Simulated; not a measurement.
## GaPH6: molecular dynamics (part 1 of 4)

The run: molecular dynamics of GaPH6. Method and program: RKS BHLYP/def2-SVP.

It belongs to a series of runs on one base structure; here: dynamics from the highest image of the converged band. Figures and captions count atoms from 1; the log counts them from 0 in places.

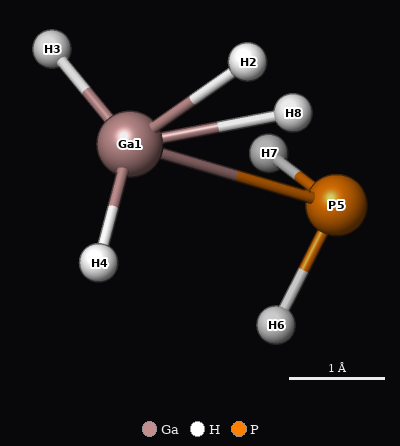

**Figure 1.** The structure as given in the input (ball-and-stick view, seen at a tilt; atoms are numbered from 1 in the order of the input). Sticks mark near contacts. Bond lengths as drawn: Ga–H 1.54 to 1.75 Å, Ga–P 2.68 Å and H–P 1.41 Å.

### The input
```yaml
crystal:
  periodic: [false, false, false]
  atoms:
    - { symbol: Ga, position_ang: [0.047808, -0.259809, -0.00084] }
    - { symbol: H, position_ang: [-0.075232, 0.144079, 1.667814] }
    - { symbol: H, position_ang: [1.477787, 0.07409, -0.480928] }
    - { symbol: H, position_ang: [-1.369658, -0.140176, -0.606608] }
    - { symbol: P, position_ang: [0.148059, -2.673938, 1.162594] }
    - { symbol: H, position_ang: [-0.656476, -3.013248, 0.052103] }
    - { symbol: H, position_ang: [1.389982, -2.801266, 0.500358] }
    - { symbol: H, position_ang: [-0.01297, -0.938934, 1.608908] }
basis:
  gaussian: { orbitals: def2-SVP }
hamiltonian:
  xc: { name: BHLYP }
md:
  timestep: 0.5
  n_steps: 200
  ensemble: nve
  temperature: 300.0
  initial_velocities: maxwell_boltzmann
  seed: 5636
```

Launched with:
```bash
dft run input.yaml --threads 1 --pin off --max-ram 2048MiB --backend cpu --events-out ev --progress --plain --runs-dir out
```

### The program's output
```
Engine: dft, aarch64-unknown-linux-gnu
Functional definition: BHLYP
  parameter a = 0.5
  exchange = (1 - a)*b88_x + a*exact_x
  correlation = lyp_c
849 factors; integrals over basis functions are off by at most 3.1e-4 eV
mean field evaluation 1: about -61750.9841 eV, gradient 1.5e1 eV
mean field evaluation 2: about -61751.1842 eV, gradient 1.4e1 eV
mean field evaluation 4: about -61751.4062 eV, gradient 2.8e-1 eV
mean field evaluation 8: about -61751.4063 eV, gradient 4.2e-3 eV
mean field -61751.40633294 eV, -2269.3223261290 hartree, gradient 3.0e-5 eV, S^2 0.000000; 0 other end points of the search recorded, 0 dependent functions left out
the calculation of the forces begins
reference -61751.40649648 eV, -2269.3223321392 hartree; 26, 26 occupied and 54, 54 virtual orbitals, 849 factors
md step     0: t =     0.00 fs  T =   300.0 K  F+E_penalty+E_count = -61751.40633294 eV  E_kin = 0.232668 eV  conserved = -61751.17366494 eV  (22 SCF iters)
these checks for a lower state are left out or cut short: starts, cluster_reference, orbital_swaps, neighbouring_geometries, increment
849 factors; integrals over basis functions are off by at most 3.1e-4 eV
mean field evaluation 16: about -61751.4013 eV, gradient 2.4e-2 eV
mean field -61751.40134142 eV, -2269.3221426941 hartree, gradient 4.0e-5 eV, S^2 0.000000; 0 other end points of the search recorded, 0 dependent functions left out
the calculation of the forces begins
reference -61751.40150529 eV, -2269.3221487161 hartree; 26, 26 occupied and 54, 54 virtual orbitals, 849 factors
md step     1: t =     0.50 fs  T =   293.7 K  F+E_penalty+E_count = -61751.40134142 eV  E_kin = 0.227753 eV  conserved = -61751.17358840 eV  (24 SCF iters)
[... from here on the SCF iterations and repeated set-up lines of each step are left out, up to the last step ...]
md step     2: t =     1.00 fs  T =   278.1 K  F+E_penalty+E_count = -61751.38915524 eV  E_kin = 0.215699 eV  conserved = -61751.17345659 eV  (24 SCF iters)
md step     3: t =     1.50 fs  T =   255.9 K  F+E_penalty+E_count = -61751.37174224 eV  E_kin = 0.198448 eV  conserved = -61751.17329471 eV  (24 SCF iters)
md step     4: t =     2.00 fs  T =   230.1 K  F+E_penalty+E_count = -61751.35158326 eV  E_kin = 0.178457 eV  conserved = -61751.17312592 eV  (24 SCF iters)
md step     5: t =     2.50 fs  T =   204.2 K  F+E_penalty+E_count = -61751.33130225 eV  E_kin = 0.158331 eV  conserved = -61751.17297091 eV  (24 SCF iters)
md step     6: t =     3.00 fs  T =   181.2 K  F+E_penalty+E_count = -61751.31334715 eV  E_kin = 0.140505 eV  conserved = -61751.17284175 eV  (24 SCF iters)
md step     7: t =     3.50 fs  T =   163.8 K  F+E_penalty+E_count = -61751.29976372 eV  E_kin = 0.127016 eV  conserved = -61751.17274821 eV  (24 SCF iters)
md step     8: t =     4.00 fs  T =   153.9 K  F+E_penalty+E_count = -61751.29204697 eV  E_kin = 0.119354 eV  conserved = -61751.17269276 eV  (24 SCF iters)
md step     9: t =     4.50 fs  T =   152.7 K  F+E_penalty+E_count = -61751.29108608 eV  E_kin = 0.118411 eV  conserved = -61751.17267465 eV  (23 SCF iters)
md step    10: t =     5.00 fs  T =   160.5 K  F+E_penalty+E_count = -61751.29717508 eV  E_kin = 0.124485 eV  conserved = -61751.17269000 eV  (24 SCF iters)
md step    11: t =     5.50 fs  T =   177.1 K  F+E_penalty+E_count = -61751.31007495 eV  E_kin = 0.137341 eV  conserved = -61751.17273354 eV  (23 SCF iters)
md step    12: t =     6.00 fs  T =   201.5 K  F+E_penalty+E_count = -61751.32910197 eV  E_kin = 0.156302 eV  conserved = -61751.17280000 eV  (23 SCF iters)
md step    13: t =     6.50 fs  T =   232.5 K  F+E_penalty+E_count = -61751.35321952 eV  E_kin = 0.180333 eV  conserved = -61751.17288693 eV  (23 SCF iters)
md step    14: t =     7.00 fs  T =   268.3 K  F+E_penalty+E_count = -61751.38110219 eV  E_kin = 0.208108 eV  conserved = -61751.17299388 eV  (23 SCF iters)
md step    15: t =     7.50 fs  T =   306.9 K  F+E_penalty+E_count = -61751.41115656 eV  E_kin = 0.238026 eV  conserved = -61751.17313076 eV  (23 SCF iters)
md step    16: t =     8.00 fs  T =   345.7 K  F+E_penalty+E_count = -61751.44144353 eV  E_kin = 0.268132 eV  conserved = -61751.17331198 eV  (24 SCF iters)
md step    17: t =     8.50 fs  T =   381.6 K  F+E_penalty+E_count = -61751.46950945 eV  E_kin = 0.295950 eV  conserved = -61751.17355933 eV  (24 SCF iters)
md step    18: t =     9.00 fs  T =   410.4 K  F+E_penalty+E_count = -61751.49215634 eV  E_kin = 0.318270 eV  conserved = -61751.17388664 eV  (24 SCF iters)
md step    19: t =     9.50 fs  T =   427.0 K  F+E_penalty+E_count = -61751.50539246 eV  E_kin = 0.331132 eV  conserved = -61751.17426006 eV  (24 SCF iters)
md step    20: t =    10.00 fs  T =   426.3 K  F+E_penalty+E_count = -61751.50515089 eV  E_kin = 0.330621 eV  conserved = -61751.17452991 eV  (24 SCF iters)
md step    21: t =    10.50 fs  T =   406.5 K  F+E_penalty+E_count = -61751.48968465 eV  E_kin = 0.315290 eV  conserved = -61751.17439498 eV  (24 SCF iters)
md step    22: t =    11.00 fs  T =   374.3 K  F+E_penalty+E_count = -61751.46388844 eV  E_kin = 0.290327 eV  conserved = -61751.17356174 eV  (24 SCF iters)
md step    23: t =    11.50 fs  T =   348.9 K  F+E_penalty+E_count = -61751.44282784 eV  E_kin = 0.270617 eV  conserved = -61751.17221063 eV  (23 SCF iters)
md step    24: t =    12.00 fs  T =   356.7 K  F+E_penalty+E_count = -61751.44795483 eV  E_kin = 0.276666 eV  conserved = -61751.17128912 eV  (23 SCF iters)
md step    25: t =    12.50 fs  T =   414.3 K  F+E_penalty+E_count = -61751.49305816 eV  E_kin = 0.321329 eV  conserved = -61751.17172873 eV  (23 SCF iters)
md step    26: t =    13.00 fs  T =   513.4 K  F+E_penalty+E_count = -61751.57140676 eV  E_kin = 0.398150 eV  conserved = -61751.17325694 eV  (24 SCF iters)
md step    27: t =    13.50 fs  T =   625.4 K  F+E_penalty+E_count = -61751.65973378 eV  E_kin = 0.485024 eV  conserved = -61751.17471023 eV  (23 SCF iters)
md step    28: t =    14.00 fs  T =   721.5 K  F+E_penalty+E_count = -61751.73491539 eV  E_kin = 0.559589 eV  conserved = -61751.17532684 eV  (23 SCF iters)
md step    29: t =    14.50 fs  T =   787.4 K  F+E_penalty+E_count = -61751.78583081 eV  E_kin = 0.610691 eV  conserved = -61751.17513949 eV  (23 SCF iters)
md step    30: t =    15.00 fs  T =   824.4 K  F+E_penalty+E_count = -61751.81387749 eV  E_kin = 0.639360 eV  conserved = -61751.17451782 eV  (23 SCF iters)
md step    31: t =    15.50 fs  T =   843.3 K  F+E_penalty+E_count = -61751.82781557 eV  E_kin = 0.654035 eV  conserved = -61751.17378089 eV  (23 SCF iters)
md step    32: t =    16.00 fs  T =   858.3 K  F+E_penalty+E_count = -61751.83877122 eV  E_kin = 0.665655 eV  conserved = -61751.17311627 eV  (23 SCF iters)
md step    33: t =    16.50 fs  T =   882.4 K  F+E_penalty+E_count = -61751.85703253 eV  E_kin = 0.684391 eV  conserved = -61751.17264203 eV  (23 SCF iters)
md step    34: t =    17.00 fs  T =   925.1 K  F+E_penalty+E_count = -61751.88995263 eV  E_kin = 0.717474 eV  conserved = -61751.17247870 eV  (24 SCF iters)
md step    35: t =    17.50 fs  T =   989.2 K  F+E_penalty+E_count = -61751.93998038 eV  E_kin = 0.767202 eV  conserved = -61751.17277878 eV  (24 SCF iters)
md step    36: t =    18.00 fs  T =  1068.6 K  F+E_penalty+E_count = -61752.00242850 eV  E_kin = 0.828741 eV  conserved = -61751.17368754 eV  (24 SCF iters)
md step    37: t =    18.50 fs  T =  1145.7 K  F+E_penalty+E_count = -61752.06373920 eV  E_kin = 0.888579 eV  conserved = -61751.17516023 eV  (24 SCF iters)
md step    38: t =    19.00 fs  T =  1194.6 K  F+E_penalty+E_count = -61752.10310460 eV  E_kin = 0.926494 eV  conserved = -61751.17661077 eV  (23 SCF iters)
md step    39: t =    19.50 fs  T =  1193.7 K  F+E_penalty+E_count = -61752.10245857 eV  E_kin = 0.925783 eV  conserved = -61751.17667575 eV  (23 SCF iters)
md step    40: t =    20.00 fs  T =  1150.6 K  F+E_penalty+E_count = -61752.06654002 eV  E_kin = 0.892327 eV  conserved = -61751.17421290 eV  (23 SCF iters)
md step    41: t =    20.50 fs  T =  1115.4 K  F+E_penalty+E_count = -61752.03600591 eV  E_kin = 0.865086 eV  conserved = -61751.17091975 eV  (23 SCF iters)
md step    42: t =    21.00 fs  T =  1145.7 K  F+E_penalty+E_count = -61752.05937734 eV  E_kin = 0.888531 eV  conserved = -61751.17084657 eV  (23 SCF iters)
md step    43: t =    21.50 fs  T =  1242.1 K  F+E_penalty+E_count = -61752.13750069 eV  E_kin = 0.963301 eV  conserved = -61751.17419946 eV  (23 SCF iters)
md step    44: t =    22.00 fs  T =  1346.2 K  F+E_penalty+E_count = -61752.22104021 eV  E_kin = 1.044097 eV  conserved = -61751.17694306 eV  (23 SCF iters)
md step    45: t =    22.50 fs  T =  1403.8 K  F+E_penalty+E_count = -61752.26582216 eV  E_kin = 1.088761 eV  conserved = -61751.17706080 eV  (23 SCF iters)
md step    46: t =    23.00 fs  T =  1405.0 K  F+E_penalty+E_count = -61752.26521230 eV  E_kin = 1.089658 eV  conserved = -61751.17555409 eV  (23 SCF iters)
md step    47: t =    23.50 fs  T =  1373.5 K  F+E_penalty+E_count = -61752.23909998 eV  E_kin = 1.065252 eV  conserved = -61751.17384751 eV  (23 SCF iters)
md step    48: t =    24.00 fs  T =  1341.2 K  F+E_penalty+E_count = -61752.21282381 eV  E_kin = 1.040168 eV  conserved = -61751.17265554 eV  (23 SCF iters)
md step    49: t =    24.50 fs  T =  1331.7 K  F+E_penalty+E_count = -61752.20497284 eV  E_kin = 1.032801 eV  conserved = -61751.17217204 eV  (23 SCF iters)
md step    50: t =    25.00 fs  T =  1355.0 K  F+E_penalty+E_count = -61752.22328456 eV  E_kin = 1.050865 eV  conserved = -61751.17241963 eV  (23 SCF iters)
md step    51: t =    25.50 fs  T =  1405.9 K  F+E_penalty+E_count = -61752.26379512 eV  E_kin = 1.090384 eV  conserved = -61751.17341139 eV  (23 SCF iters)
md step    52: t =    26.00 fs  T =  1464.4 K  F+E_penalty+E_count = -61752.31084673 eV  E_kin = 1.135768 eV  conserved = -61751.17507882 eV  (23 SCF iters)
md step    53: t =    26.50 fs  T =  1498.5 K  F+E_penalty+E_count = -61752.33910720 eV  E_kin = 1.162159 eV  conserved = -61751.17694825 eV  (23 SCF iters)
md step    54: t =    27.00 fs  T =  1475.9 K  F+E_penalty+E_count = -61752.32235189 eV  E_kin = 1.144634 eV  conserved = -61751.17771837 eV  (23 SCF iters)
md step    55: t =    27.50 fs  T =  1390.2 K  F+E_penalty+E_count = -61752.25389180 eV  E_kin = 1.078182 eV  conserved = -61751.17570998 eV  (23 SCF iters)
md step    56: t =    28.00 fs  T =  1285.7 K  F+E_penalty+E_count = -61752.16869012 eV  E_kin = 0.997131 eV  conserved = -61751.17155913 eV  (23 SCF iters)
md step    57: t =    28.50 fs  T =  1236.6 K  F+E_penalty+E_count = -61752.12887428 eV  E_kin = 0.959065 eV  conserved = -61751.16980962 eV  (23 SCF iters)
md step    58: t =    29.00 fs  T =  1272.3 K  F+E_penalty+E_count = -61752.15950188 eV  E_kin = 0.986758 eV  conserved = -61751.17274399 eV  (23 SCF iters)
md step    59: t =    29.50 fs  T =  1343.7 K  F+E_penalty+E_count = -61752.21848103 eV  E_kin = 1.042143 eV  conserved = -61751.17633761 eV  (24 SCF iters)
md step    60: t =    30.00 fs  T =  1383.7 K  F+E_penalty+E_count = -61752.25032457 eV  E_kin = 1.073166 eV  conserved = -61751.17715897 eV  (23 SCF iters)
md step    61: t =    30.50 fs  T =  1368.9 K  F+E_penalty+E_count = -61752.23744357 eV  E_kin = 1.061658 eV  conserved = -61751.17578578 eV  (23 SCF iters)
md step    62: t =    31.00 fs  T =  1318.9 K  F+E_penalty+E_count = -61752.19679157 eV  E_kin = 1.022861 eV  conserved = -61751.17393038 eV  (23 SCF iters)
md step    63: t =    31.50 fs  T =  1267.4 K  F+E_penalty+E_count = -61752.15549528 eV  E_kin = 0.982939 eV  conserved = -61751.17255637 eV  (23 SCF iters)
md step    64: t =    32.00 fs  T =  1241.6 K  F+E_penalty+E_count = -61752.13484814 eV  E_kin = 0.962917 eV  conserved = -61751.17193161 eV  (23 SCF iters)
md step    65: t =    32.50 fs  T =  1254.2 K  F+E_penalty+E_count = -61752.14476301 eV  E_kin = 0.972685 eV  conserved = -61751.17207766 eV  (24 SCF iters)
md step    66: t =    33.00 fs  T =  1302.0 K  F+E_penalty+E_count = -61752.18276176 eV  E_kin = 1.009762 eV  conserved = -61751.17300000 eV  (23 SCF iters)
md step    67: t =    33.50 fs  T =  1365.9 K  F+E_penalty+E_count = -61752.23401913 eV  E_kin = 1.059372 eV  conserved = -61751.17464673 eV  (23 SCF iters)
md step    68: t =    34.00 fs  T =  1413.8 K  F+E_penalty+E_count = -61752.27310614 eV  E_kin = 1.096515 eV  conserved = -61751.17659149 eV  (23 SCF iters)
md step    69: t =    34.50 fs  T =  1411.3 K  F+E_penalty+E_count = -61752.27211968 eV  E_kin = 1.094544 eV  conserved = -61751.17757564 eV  (23 SCF iters)
md step    70: t =    35.00 fs  T =  1347.3 K  F+E_penalty+E_count = -61752.22071796 eV  E_kin = 1.044885 eV  conserved = -61751.17583270 eV  (23 SCF iters)
md step    71: t =    35.50 fs  T =  1261.2 K  F+E_penalty+E_count = -61752.14985521 eV  E_kin = 0.978141 eV  conserved = -61751.17171405 eV  (23 SCF iters)
md step    72: t =    36.00 fs  T =  1226.9 K  F+E_penalty+E_count = -61752.12125720 eV  E_kin = 0.951560 eV  conserved = -61751.16969677 eV  (24 SCF iters)
md step    73: t =    36.50 fs  T =  1278.1 K  F+E_penalty+E_count = -61752.16370343 eV  E_kin = 0.991205 eV  conserved = -61751.17249843 eV  (24 SCF iters)
md step    74: t =    37.00 fs  T =  1368.0 K  F+E_penalty+E_count = -61752.23722641 eV  E_kin = 1.060996 eV  conserved = -61751.17623019 eV  (23 SCF iters)
md step    75: t =    37.50 fs  T =  1428.1 K  F+E_penalty+E_count = -61752.28477072 eV  E_kin = 1.107610 eV  conserved = -61751.17716037 eV  (23 SCF iters)
md step    76: t =    38.00 fs  T =  1433.2 K  F+E_penalty+E_count = -61752.28724448 eV  E_kin = 1.111501 eV  conserved = -61751.17574334 eV  (23 SCF iters)
md step    77: t =    38.50 fs  T =  1403.4 K  F+E_penalty+E_count = -61752.26218336 eV  E_kin = 1.088408 eV  conserved = -61751.17377492 eV  (23 SCF iters)
md step    78: t =    39.00 fs  T =  1374.6 K  F+E_penalty+E_count = -61752.23841959 eV  E_kin = 1.066109 eV  conserved = -61751.17231080 eV  (22 SCF iters)
md step    79: t =    39.50 fs  T =  1375.8 K  F+E_penalty+E_count = -61752.23871370 eV  E_kin = 1.067054 eV  conserved = -61751.17165999 eV  (24 SCF iters)
md step    80: t =    40.00 fs  T =  1420.5 K  F+E_penalty+E_count = -61752.27352039 eV  E_kin = 1.101673 eV  conserved = -61751.17184762 eV  (23 SCF iters)
md step    81: t =    40.50 fs  T =  1504.7 K  F+E_penalty+E_count = -61752.33985750 eV  E_kin = 1.166991 eV  conserved = -61751.17286647 eV  (22 SCF iters)
md step    82: t =    41.00 fs  T =  1607.7 K  F+E_penalty+E_count = -61752.42150264 eV  E_kin = 1.246853 eV  conserved = -61751.17464978 eV  (24 SCF iters)
md step    83: t =    41.50 fs  T =  1694.5 K  F+E_penalty+E_count = -61752.49096082 eV  E_kin = 1.314201 eV  conserved = -61751.17675997 eV  (23 SCF iters)
md step    84: t =    42.00 fs  T =  1727.6 K  F+E_penalty+E_count = -61752.51779126 eV  E_kin = 1.339867 eV  conserved = -61751.17792445 eV  (24 SCF iters)
md step    85: t =    42.50 fs  T =  1692.4 K  F+E_penalty+E_count = -61752.48890886 eV  E_kin = 1.312574 eV  conserved = -61751.17633535 eV  (23 SCF iters)
md step    86: t =    43.00 fs  T =  1625.6 K  F+E_penalty+E_count = -61752.43303457 eV  E_kin = 1.260775 eV  conserved = -61751.17225950 eV  (23 SCF iters)
md step    87: t =    43.50 fs  T =  1600.4 K  F+E_penalty+E_count = -61752.41136826 eV  E_kin = 1.241214 eV  conserved = -61751.17015411 eV  (24 SCF iters)
md step    88: t =    44.00 fs  T =  1651.9 K  F+E_penalty+E_count = -61752.45401588 eV  E_kin = 1.281155 eV  conserved = -61751.17286046 eV  (24 SCF iters)
md step    89: t =    44.50 fs  T =  1735.5 K  F+E_penalty+E_count = -61752.52253002 eV  E_kin = 1.345986 eV  conserved = -61751.17654414 eV  (23 SCF iters)
md step    90: t =    45.00 fs  T =  1783.7 K  F+E_penalty+E_count = -61752.56074809 eV  E_kin = 1.383333 eV  conserved = -61751.17741532 eV  (24 SCF iters)
md step    91: t =    45.50 fs  T =  1772.4 K  F+E_penalty+E_count = -61752.55052362 eV  E_kin = 1.374605 eV  conserved = -61751.17591833 eV  (23 SCF iters)
md step    92: t =    46.00 fs  T =  1723.5 K  F+E_penalty+E_count = -61752.51059455 eV  E_kin = 1.336708 eV  conserved = -61751.17388669 eV  (24 SCF iters)
md step    93: t =    46.50 fs  T =  1674.1 K  F+E_penalty+E_count = -61752.47076684 eV  E_kin = 1.298366 eV  conserved = -61751.17240091 eV  (23 SCF iters)
md step    94: t =    47.00 fs  T =  1653.5 K  F+E_penalty+E_count = -61752.45417103 eV  E_kin = 1.282405 eV  conserved = -61751.17176557 eV  (25 SCF iters)
md step    95: t =    47.50 fs  T =  1675.0 K  F+E_penalty+E_count = -61752.47105900 eV  E_kin = 1.299074 eV  conserved = -61751.17198466 eV  (24 SCF iters)
md step    96: t =    48.00 fs  T =  1734.2 K  F+E_penalty+E_count = -61752.51797762 eV  E_kin = 1.344951 eV  conserved = -61751.17302643 eV  (24 SCF iters)
md step    97: t =    48.50 fs  T =  1809.7 K  F+E_penalty+E_count = -61752.57832853 eV  E_kin = 1.403521 eV  conserved = -61751.17480731 eV  (24 SCF iters)
md step    98: t =    49.00 fs  T =  1866.7 K  F+E_penalty+E_count = -61752.62458841 eV  E_kin = 1.447704 eV  conserved = -61751.17688464 eV  (23 SCF iters)
md step    99: t =    49.50 fs  T =  1868.0 K  F+E_penalty+E_count = -61752.62672812 eV  E_kin = 1.448739 eV  conserved = -61751.17798940 eV  (24 SCF iters)
md step   100: t =    50.00 fs  T =  1800.2 K  F+E_penalty+E_count = -61752.57249172 eV  E_kin = 1.396169 eV  conserved = -61751.17632288 eV  (23 SCF iters)
md step   101: t =    50.50 fs  T =  1701.4 K  F+E_penalty+E_count = -61752.49168915 eV  E_kin = 1.319504 eV  conserved = -61751.17218537 eV  (24 SCF iters)
md step   102: t =    51.00 fs  T =  1645.6 K  F+E_penalty+E_count = -61752.44632723 eV  E_kin = 1.276238 eV  conserved = -61751.17008902 eV  (25 SCF iters)
md step   103: t =    51.50 fs  T =  1667.7 K  F+E_penalty+E_count = -61752.46628319 eV  E_kin = 1.293420 eV  conserved = -61751.17286341 eV  (24 SCF iters)
md step   104: t =    52.00 fs  T =  1721.8 K  F+E_penalty+E_count = -61752.51199241 eV  E_kin = 1.335385 eV  conserved = -61751.17660696 eV  (24 SCF iters)
md step   105: t =    52.50 fs  T =  1739.1 K  F+E_penalty+E_count = -61752.52624176 eV  E_kin = 1.348741 eV  conserved = -61751.17750083 eV  (24 SCF iters)
md step   106: t =    53.00 fs  T =  1694.8 K  F+E_penalty+E_count = -61752.49042353 eV  E_kin = 1.314435 eV  conserved = -61751.17598821 eV  (24 SCF iters)
```

Run time: the BHLYP/def2-SVP dynamics run behind this (8 atoms in its input) took 8.8 min of wall time on one thread of Arm Neoverse V1, with a peak memory of 0.18 GiB. The host was shared with other jobs. The program was a development build.
